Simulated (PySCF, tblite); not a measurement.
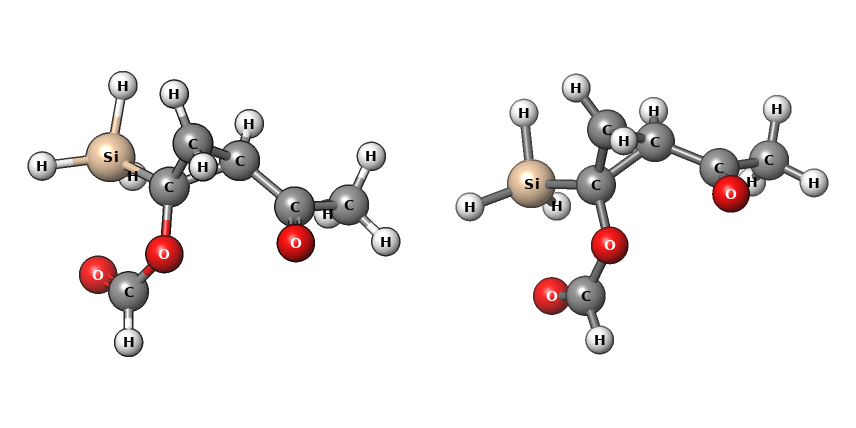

Two views of one molecule.

The geometry was computed by an optimisation with GFN2-xTB. A GFN2-xTB frequency run at this geometry shows a minimum.

> Which formula does it have?

C₆H₁₀O₃Si, 20 atoms: 6 carbon, 10 hydrogen, 3 oxygen and 1 silicon.

> Give the symmetry (Schoenflies symbol).

C1.

> Count the bonded pairs by element.

7 C–H, 5 C–C, 4 C–O, 3 Si–H, 1 C–Si.

> Give a SMILES string for it.

CC(=O)[C@@H]1C[C@]1([SiH3])OC=O

More results for the same structure follow; atom numbers are the same in all pictures, views and colours differ.

## Shape

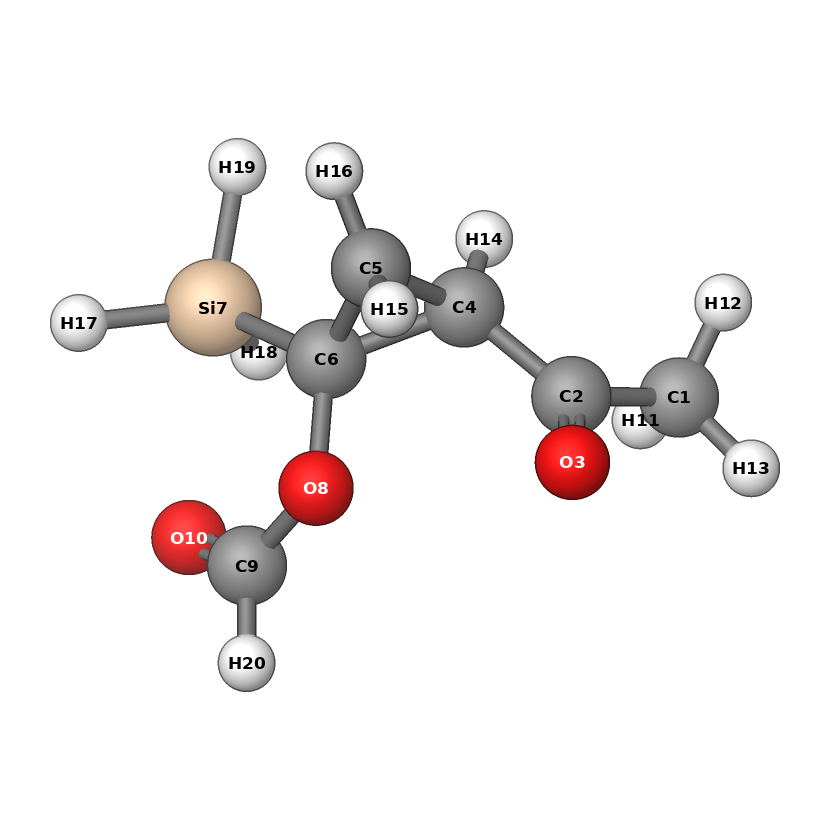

The atoms are numbered. A GFN2-xTB frequency run at this geometry shows a minimum.

List the bonds and their lengths. Leave out bonds to hydrogen.

```json
{"bond": "C1–C2", "length (Å)": "1.510", "order": "single"}
{"bond": "C2–O3", "length (Å)": "1.207", "order": "double"}
{"bond": "C2–C4", "length (Å)": "1.485", "order": "single"}
{"bond": "C4–C5", "length (Å)": "1.505", "order": "single"}
{"bond": "C4–C6", "length (Å)": "1.529", "order": "single"}
{"bond": "C5–C6", "length (Å)": "1.487", "order": "single"}
{"bond": "C6–Si7", "length (Å)": "1.909", "order": "single"}
{"bond": "C6–O8", "length (Å)": "1.422", "order": "single"}
{"bond": "O8–C9", "length (Å)": "1.293", "order": "single"}
{"bond": "C9–O10", "length (Å)": "1.208", "order": "double"}
```

## Electronic properties

A GFN2-xTB frequency run at this geometry shows a minimum. Level of theory: PBE0/pcSseg-1, gas phase (PySCF 2.14.0).

> Estimate the dipole moment.

1.33 D.

> Estimate the HOMO–LUMO gap.

6.64 eV.

> Estimate the HOMO energy (Kohn–Sham orbital).

−7.40 eV.

## Charges

The questions are on ESP-fitted charges. A GFN2-xTB frequency run at this geometry shows a minimum. Properties computed with PBE0/pcSseg-1, gas phase (PySCF 2.14.0).

> Which atom carries the highest charge (most positive or least negative)?

C2 (0.71 e).

> And the lowest?

C1 (−0.56 e).

List the ESP-fitted charges.

| atom | value (e) |
| --- | --- |
| C1 | −0.56 |
| C2 | 0.71 |
| O3 | −0.52 |
| C4 | −0.20 |
| C5 | −0.44 |
| C6 | 0.20 |
| Si7 | 0.41 |
| O8 | −0.33 |
| C9 | 0.57 |
| O10 | −0.50 |
| H11 | 0.14 |
| H12 | 0.15 |
| H13 | 0.16 |
| H14 | 0.11 |
| H15 | 0.20 |
| H16 | 0.18 |
| H17 | −0.07 |
| H18 | −0.08 |
| H19 | −0.18 |
| H20 | 0.06 |

## NMR shielding

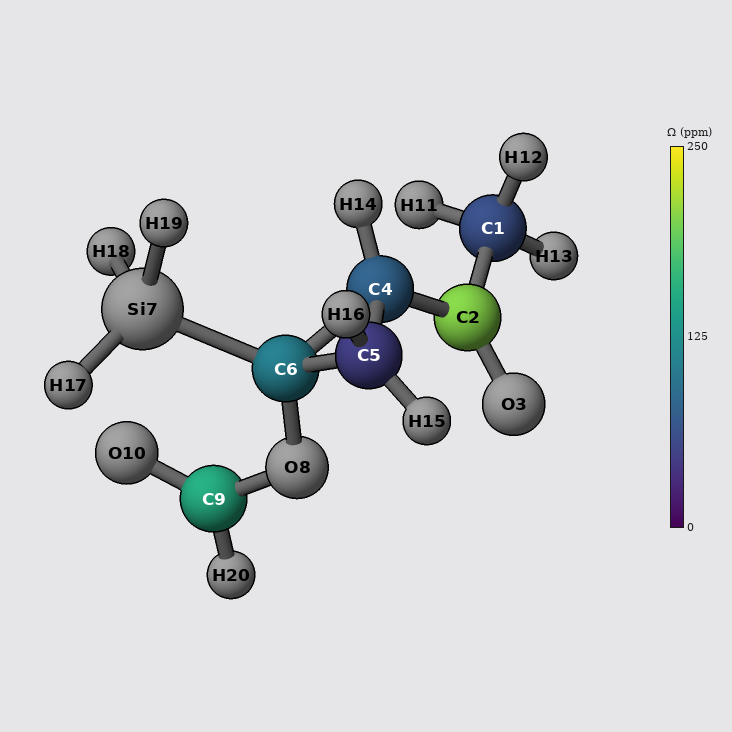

The C atoms are coloured by the span of their shielding tensor. A GFN2-xTB frequency run at this geometry shows a minimum. Level of theory: GIAO PBE0/pcSseg-1 NMR shielding, non-relativistic, gas phase (PySCF 2.14.0). Principal shieldings σ11 ≤ σ22 ≤ σ33, span Ω = σ33 − σ11, skew κ = 3(σiso − σ22)/Ω.

> Which C atom has the most anisotropic shielding?

C2, with a span of 205 ppm.

Give the shielding tensors of the C atoms.

| atom | σ11 | σ22 | σ33 | σiso | Ω | κ |
| --- | --- | --- | --- | --- | --- | --- |
| C1 | 129.7 | 131.2 | 192.0 | 151.0 | 62.3 | 0.95 |
| C2 | −101.5 | −56.3 | 103.2 | −18.2 | 204.7 | 0.56 |
| C4 | 116.5 | 146.8 | 195.9 | 153.1 | 79.4 | 0.24 |
| C5 | 142.2 | 166.1 | 188.1 | 165.5 | 45.9 | −0.04 |
| C6 | 83.5 | 117.0 | 190.3 | 130.3 | 106.7 | 0.37 |
| C9 | −75.8 | 45.3 | 79.1 | 16.2 | 155.0 | −0.56 |

Shieldings and span in ppm.

The geometry is semi-empirical. Around Si such bond lengths and angles can be off by a tenth of an ångström or more and by several degrees, and values that hang on the shape move with them.

Wall-clock, with 20 atoms in the input: PBE0/pcSseg-1 NMR shielding in PySCF, 1.7 min, on one thread of Arm Neoverse N1. The hosts were shared with other jobs, which can slow a run.
